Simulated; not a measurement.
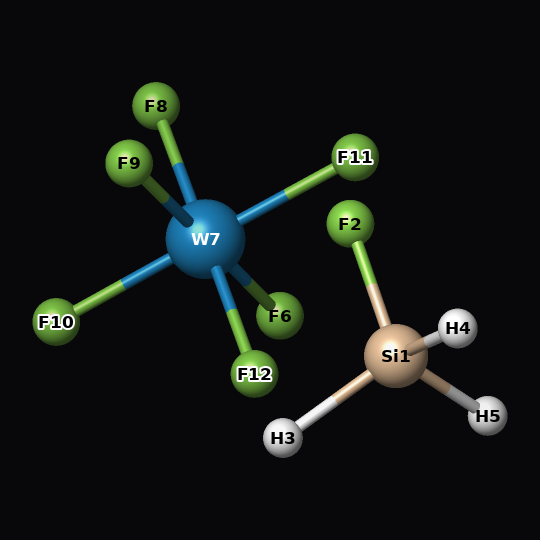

Numbered structure. Charge 0, singlet. The computed structure is the end point of a PBE0-D4/def2-TZVP optimisation. No frequency run is at hand to confirm it as a minimum.

### What is the geometry at Si1?

Si1 has 4 neighbours (F2 at 1.60, H3 at 1.48, H4 at 1.48, H5 at 1.48 Å); the arrangement is tetrahedral.

### What is the geometry at W7?

W7 has 6 neighbours (F6 at 1.84, F8 at 1.83, F9 at 1.83, F10 at 1.84, F11 at 1.83, F12 at 1.84 Å); the arrangement is octahedral.

Timing: the PBE0-D4/def2-TZVP relaxation behind this took 59 s of wall time on one NVIDIA H100 GPU, with 4 threads (processor not recorded). Shared GPU; development build.
